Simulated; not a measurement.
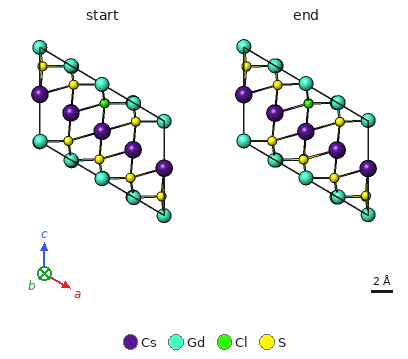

The structure of a defect cell of composition Cs₄Gd₄S₇Cl before (left) and after (right) a relaxation, at one scale.

A ball-and-stick model of the larger cell on standard axes (2 times the calculation's cell), seen along the b axis.

Atoms near the defect were shaken at random by about 0.05 Å in each direction, so part of the fall in energy undoes that.

The calculation used DFT PBEsol+U, scalar-relativistic, plane waves, PAW. Settings: plane-wave cutoff 420 eV; k-point mesh 2 × 2 × 2; occupations gaussian; smearing width 0.02 eV; U Gd 6.0 eV; collinear spin; atoms relaxed in a fixed cell; force threshold 0.03 eV/Å; at most 40 steps.

### Summarise the run.

Over 2 accepted moves (3 points after the start) the energy falls by 0.134 eV per cell of the calculation. Largest force component: 0.72 eV/Å at the start, 0.0026 eV/Å at the end. The line search rejected the trial step at point 1 of the run. A Gd atom moves most: 0.10 Å along [0 −2 3]. By element the largest moves are Gd 0.10 Å, S 0.08 Å, Cl 0.04 Å, Cs 0.03 Å. The cell doesn't change. Near-neighbour distances that change, for instance: Cl–Gd 2.793 → 2.900 Å, Gd–S 2.864 → 2.772 Å, Cl–Gd 2.816 → 2.900 Å, Cs–S 3.434 → 3.358 Å. Among the angles between lasting bonds that change: Gd–S–Gd 95.4° → 99.4°, S–Gd–S 179.2° → 175.6°, Cl–Gd–S 95.7° → 92.1°. The run took 41 s on 8 threads of Arm Neoverse V2, on a shared host, peak memory 2.6 GiB.

Limits of the set-up: the k-point mesh is coarse for a cell with partly filled bands; the periodic images lie only 8.2 Å apart, so the values are limited by the cell's size.
